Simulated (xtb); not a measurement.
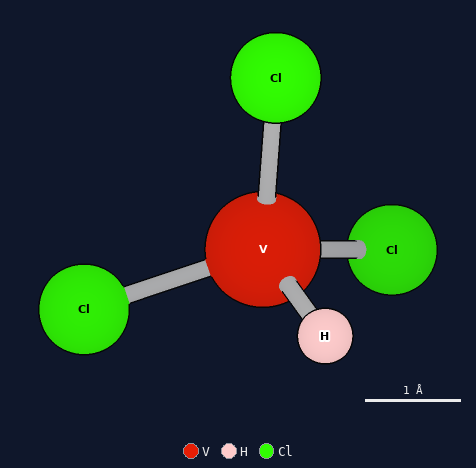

**Figure 1.** The input geometry (ball-and-stick view, seen at a tilt). Sticks mark near contacts. Bond lengths as drawn: Cl–V 1.90 to 2.10 Å and H–V 1.54 Å.

**Geometry relaxation of VHCl$_{3}$ (part 1 of 2)**

The run: geometry relaxation of VHCl$_{3}$, multiplicity 2, SMILES [H][V]([Cl])([Cl])[Cl]. Method and program: GFN-FF (xtb 6.7.1 later snapshot).

The atoms were displaced at random from an optimised geometry.

Input (geom.xyz):
```
5
VHCl3
V      0.13358000    -0.10480000    -0.11758000
H      0.11482000     0.02820000     1.41834000
Cl     1.97637000     0.21459000    -0.45302000
Cl    -0.92925000     1.65726000    -0.56038000
Cl    -1.03340000    -1.68086000    -0.42696000
```

File .CHRG:
```
0
```

File .UHF:
```
1
```

Run as:
```bash
xtb geom.xyz -o extreme --gfnff | tee out.txt
```

Log:
```
* xtb version 6.7.1
   ID    Z sym.   atoms
    1   23 V      1
    2    1 H      2
    3   17 Cl     3-5

           -------------------------------------------------
          |                Calculation Setup                |
           -------------------------------------------------

          program call               : xtb geom.xyz -o extreme --gfnff
          coordinate file            : geom.xyz
          omp threads                :                     1

          charge from .CHRG file: 0

          ==================== Thresholds ====================
          CN  :   150.00000
          rep :   500.00000
          disp:  2500.00000
          HB1 :   250.00000
          HB2 :   450.00000

          Pauling EN used:
          Z : 1  EN :  2.20
          Z :17  EN :  3.16
          Z :23  EN :  1.63
          electric field strengths (au): 0.000

           -------------------------------------------------
          |           Force Field Initialization            |
           -------------------------------------------------

          distances ...
          ----------------------------------------
          generating topology and atomic info file ...
          pair mat ...
          computing topology distances matrix with Floyd-Warshall algo ...
          making topology EEQ charges ...
          #fragments for EEQ constrain: 1
          ----------------------------------------
          generating topology and atomic info file ...
          pair mat ...
          computing topology distances matrix with Floyd-Warshall algo ...
          making topology EEQ charges ...
          #fragments for EEQ constrain: 1
          rings ...
          # BATM   0
          # H in HB   1

  atom   neighbors  erfCN metchar sp-hybrid imet pi  qest     coordinates
    1  V       4    3.50   0.01         2    2    0   0.337    0.252430   -0.198043   -0.222194
    2  H       1    0.97   0.00         0    0    0   0.025    0.216978    0.053290    2.680274
    3  Cl      1    0.99   0.00         0    0    0  -0.121    3.734798    0.405516   -0.856084
    4  Cl      1    0.99   0.00         0    0    0  -0.121   -1.756028    3.131768   -1.058965
    5  Cl      1    0.98   0.00         0    0    0  -0.121   -1.952843   -3.176365   -0.806837

          #atoms :   5
          #bonds :   4
          #angl  :   6
          #tors  :   0
          #nmol  :   1
          #optfrag :   1
           -------------------------------------------------
          |                   G F N - F F                   |
          |          A general generic force-field          |
          |                  Version 1.0.3                  |
           -------------------------------------------------
          Number of HB bonds (bound hydrogen)     3
          Number of HB bonds (unbound hydrogen)   0
          Number of XB bonds                      0

 E+G (total)                   0 d,  0 h,  0 min,  0.000 sec
 distance/D3 list               ...        0 min,  0.000 sec (  1.162%)
 non bonded repulsion           ...        0 min,  0.000 sec (  4.740%)
 dCN                            ...        0 min,  0.000 sec (  3.751%)
 EEQ energy and q               ...        0 min,  0.000 sec ( 18.819%)
 D3                             ...        0 min,  0.000 sec ( 10.093%)
 EEQ gradient                   ...        0 min,  0.000 sec (  3.218%)
 bonds                          ...        0 min,  0.000 sec ( 11.073%)
 bend and torsion               ...        0 min,  0.000 sec (  6.325%)
 bonded ATM                     ...        0 min,  0.000 sec (  0.746%)
 HB/XB (incl list setup)        ...        0 min,  0.000 sec ( 28.811%)

         :::::::::::::::::::::::::::::::::::::::::::::::::::::
         ::                     SUMMARY                     ::
         :::::::::::::::::::::::::::::::::::::::::::::::::::::
         :: total energy              -0.353281068585 Eh    ::
         :: gradient norm              0.070357008172 Eh/a0 ::
         ::.................................................::
         :: bond energy               -0.325350296535 Eh    ::
         :: angle energy               0.020337550678 Eh    ::
         :: torsion energy             0.000000000000 Eh    ::
         :: repulsion energy           0.005313849733 Eh    ::
         :: electrostat energy        -0.050175915051 Eh    ::
         :: dispersion energy         -0.003406238565 Eh    ::
         :: HB energy                 -0.000000018845 Eh    ::
         :: XB energy                  0.000000000000 Eh    ::
         :: bonded atm energy          0.000000000000 Eh    ::
         :: external energy            0.000000000000 Eh    ::
         :: add. restraining           0.000000000000 Eh    ::
         :: total charge               0.000000000000 e     ::
         :::::::::::::::::::::::::::::::::::::::::::::::::::::

      -----------------------------------------------------------
     |                   =====================                   |
     |                        A N C O P T                        |
     |                   =====================                   |
     |               Approximate Normal Coordinate               |
     |                Rational Function Optimizer                |
      -----------------------------------------------------------

          ...................................................
          :                      SETUP                      :
          :.................................................:
          :   optimization level           extreme          :
          :   max. optcycles                   200          :
          :   ANC micro-cycles                  20          :
          :   degrees of freedom                 9          :
          :.................................................:
          :   RF solver                   davidson          :
          :   write xtbopt.log                true          :
          :   linear?                        false          :
          :   energy convergence         0.5000000E-07 Eh   :
          :   grad. convergence          0.5000000E-04 Eh/α :
          :   maximum RF displ.          1.0000000          :
          :   Hlow (freq-cutoff)         0.1000000E-01      :
          :   Hmax (freq-cutoff)         5.0000000          :
          :   S6 in model hess.         20.0000000          :
          ...................................................

generating ANC from exact Hessian ...
Using GFN-FF Lindh-Hessian
 Shifting diagonal of input Hessian by    5.6664872832526934E-004
 Lowest  eigenvalues of input Hessian
    0.000000    0.000000    0.000000    0.000000    0.000000    0.000000
    0.010000    0.013560    0.018377    0.030425    0.033089    0.202996
    0.377486    0.455205    0.752899
 Highest eigenvalues
    0.030425    0.033089    0.202996    0.377486    0.455205    0.752899

........................................................................
.............................. CYCLE    1 ..............................
........................................................................
     iter. time                 ...        0 min,  0.000 sec
 * total energy  :    -0.3532811 Eh     change        0.0000000E+00 Eh
   gradient norm :     0.0703570 Eh/α   predicted     0.0000000E+00 (   0.00%)
   displ. norm   :     0.5466035 α      lambda       -0.2523632E-01
   maximum displ.:     0.4097627 α      in ANC's #5, #4, #1, ...

........................................................................
.............................. CYCLE    2 ..............................
........................................................................
     iter. time                 ...        0 min,  0.000 sec
 * total energy  :    -0.3714966 Eh     change       -0.1821549E-01 Eh
   gradient norm :     0.0342192 Eh/α   predicted    -0.1638815E-01 ( -10.03%)
   displ. norm   :     0.3964035 α      lambda       -0.8605119E-02
   maximum displ.:     0.2529679 α      in ANC's #5, #3, #6, ...

........................................................................
.............................. CYCLE    3 ..............................
........................................................................
     iter. time                 ...        0 min,  0.000 sec
 * total energy  :    -0.3762881 Eh     change       -0.4791579E-02 Eh
   gradient norm :     0.0124082 Eh/α   predicted    -0.4978646E-02 (   3.90%)
   displ. norm   :     0.0830233 α      lambda       -0.6422627E-03
   maximum displ.:     0.0432827 α      in ANC's #6, #1, #7, ...

........................................................................
.............................. CYCLE    4 ..............................
........................................................................
     iter. time                 ...        0 min,  0.000 sec
 * total energy  :    -0.3767417 Eh     change       -0.4536095E-03 Eh
   gradient norm :     0.0078679 Eh/α   predicted    -0.3233439E-03 ( -28.72%)
   displ. norm   :     0.1065016 α      lambda       -0.5057695E-03
   maximum displ.:     0.0529648 α      in ANC's #1, #6, #4, ...

........................................................................
.............................. CYCLE    5 ..............................
........................................................................
     iter. time                 ...        0 min,  0.000 sec
 * total energy  :    -0.3769789 Eh     change       -0.2371260E-03 Eh
   gradient norm :     0.0028192 Eh/α   predicted    -0.2557511E-03 (   7.85%)
   displ. norm   :     0.0572129 α      lambda       -0.8481982E-04
   maximum displ.:     0.0462987 α      in ANC's #1, #3, #5, ...

........................................................................
.............................. CYCLE    6 ..............................
........................................................................
     iter. time                 ...        0 min,  0.000 sec
 * total energy  :    -0.3770153 Eh     change       -0.3638182E-04 Eh
   gradient norm :     0.0012297 Eh/α   predicted    -0.4254913E-04 (  16.95%)
   displ. norm   :     0.0424930 α      lambda       -0.1746207E-04
   maximum displ.:     0.0280021 α      in ANC's #1, #2, #5, ...

........................................................................
.............................. CYCLE    7 ..............................
........................................................................
     iter. time                 ...        0 min,  0.000 sec
 * total energy  :    -0.3770212 Eh     change       -0.5975381E-05 Eh
   gradient norm :     0.0009528 Eh/α   predicted    -0.8737916E-05 (  46.23%)
   displ. norm   :     0.0230941 α      lambda       -0.8706870E-05
   maximum displ.:     0.0189219 α      in ANC's #2, #4, #3, ...
```

Run time: the xtb run behind this (5 atoms in its input) took 0.02 s of wall time on one thread of Arm Neoverse N1. The host was shared, so the time is rough.
